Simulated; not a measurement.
# AlBrH3NO: what the fields show

```xyz
7

Al    0.4249   -0.0228    0.0186
Br    2.1232   -1.4520    0.5669
N    -1.2561   -0.5671    0.1637
H    -1.5498   -1.5015    0.4556
O     0.7175    1.5739   -0.5398
H    -2.0683    0.0149   -0.0550
H     1.6087    1.9545   -0.6101
```

These are results of an electronic-structure code, RKS BLYP/def2-SVP, not measurements.

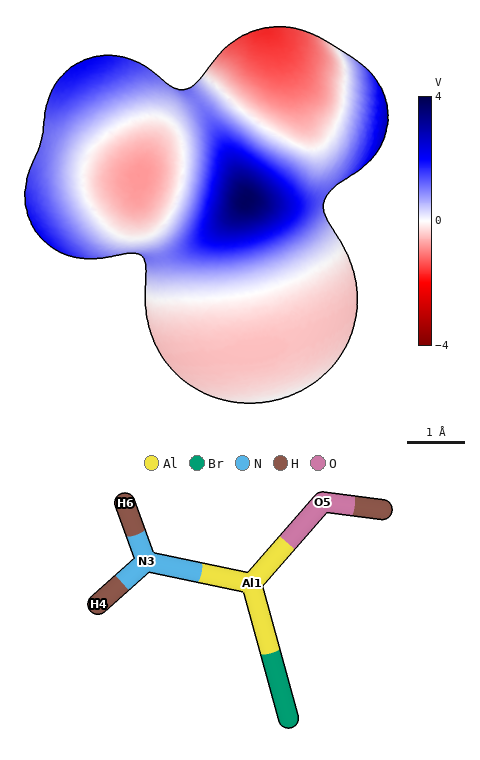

Figure 1. The molecular electrostatic potential painted on the density surface at 0.004 e/bohr³, seen at a tilt; red is negative and blue positive. The bare structure is drawn below in the same view.

Q: Describe the electrostatic potential map.

A: The most negative region (about −1.6 V, or −37 kcal/mol for a unit charge) lies over O5, the most positive (about +3.7 V, or +85 kcal/mol for a unit charge) over Al1. Br2 shows a σ-hole: about +0.2 V at the tip opposite its bond, against about −0.4 V, or −9 kcal/mol for a unit charge on its flanks. O5 is a likely acceptor of a hydrogen bond.

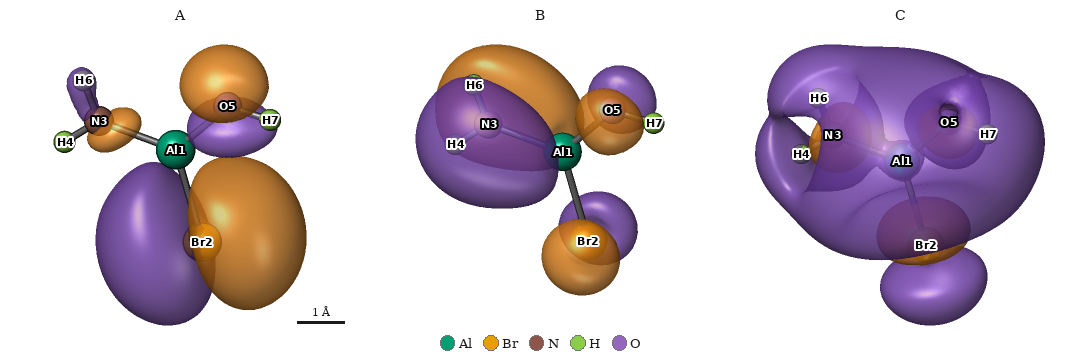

Figure 2. Three frontier orbitals at ±0.05 Å⁻³ᐟ² (orange and purple are the two phases), in no order.

Q: Order the three orbitals by energy and name them.

A: A is the HOMO−1 (−6.66 eV). Its weight (Hirshfeld) is mainly on Br2 (about 85 %) and O5 (about 10 %); it is symmetric in the molecular plane (an in-plane orbital: σ, lone-pair or in-plane π type); largely a lone pair of Br2. B is the HOMO (−5.70 eV). It lies mainly on N3 (about 70 %); it changes sign across the molecular plane (π type). C is the LUMO (−1.07 eV). By Hirshfeld shares it lies mainly on Al1 (about 50 %), Br2 (about 20 %), O5 (about 10 %), N3 (about 10 %) and H7 (about 5 %); it is symmetric in the molecular plane (an in-plane orbital: σ, lone-pair or in-plane π type).

Q: What is the HOMO–LUMO gap?

A: 4.63 eV between the orbital energies.

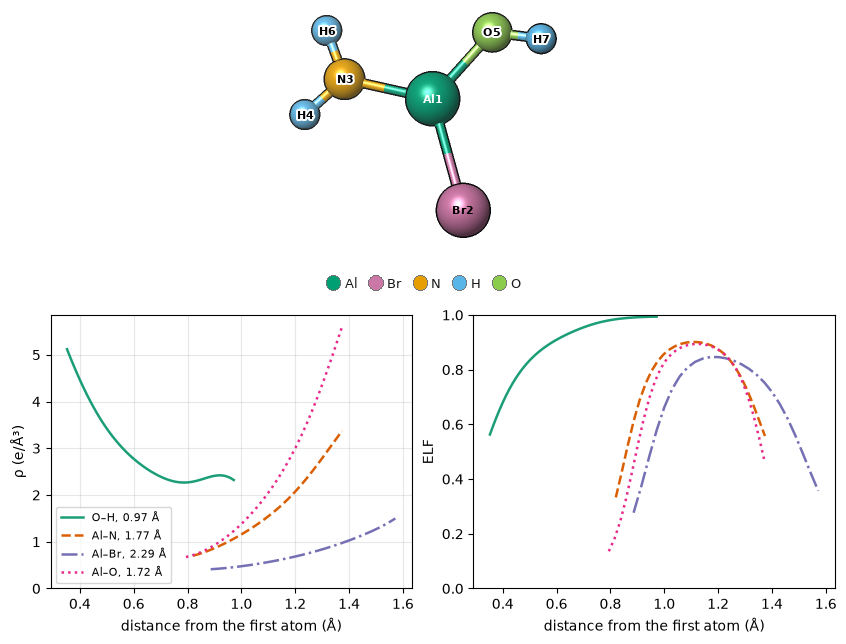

Figure 3. Electron density and ELF along straight lines between neighbouring atoms. The curves leave out the atomic cores. The structure is drawn too.

Q: What can be read from the curves?

A: O–H (0.97 Å): the density is about 3.5 e/Å³ at the midpoint; the ELF climbs to about 1 towards the hydrogen, as it does in any bond to H; a covalent bond by its length.
Al–N (1.77 Å): ρ is about 0.83 e/Å³ halfway; the ELF peaks at about 0.90 in the valence shell of N, 0.7 Å from its nucleus, and is about 0.60 at the midpoint.
Al–Br (2.29 Å): the density is about 0.61 e/Å³ at the midpoint; the ELF peaks at about 0.85 in the valence shell of Br, 1.1 Å from its nucleus, and is about 0.85 at the midpoint.
Al–O (1.72 Å): the density is about 0.8 e/Å³ at the midpoint; the ELF peaks at about 0.90 in the valence shell of O, 0.6 Å from its nucleus, and is about 0.35 at the midpoint.

The BLYP/def2-SVP relaxation behind this (7 atoms in its input) took 29 s of wall time on 2 threads of Intel Xeon Platinum 8259CL (Skylake/Cascade Lake), with a peak memory of 0.17 GiB. Launch command: `dft run input.yaml --threads 2 --pin off --max-ram 3072MiB --backend cpu --events-out ev --progress --plain --runs-dir out`. The host was shared, so the time is rough. The program was a development build.
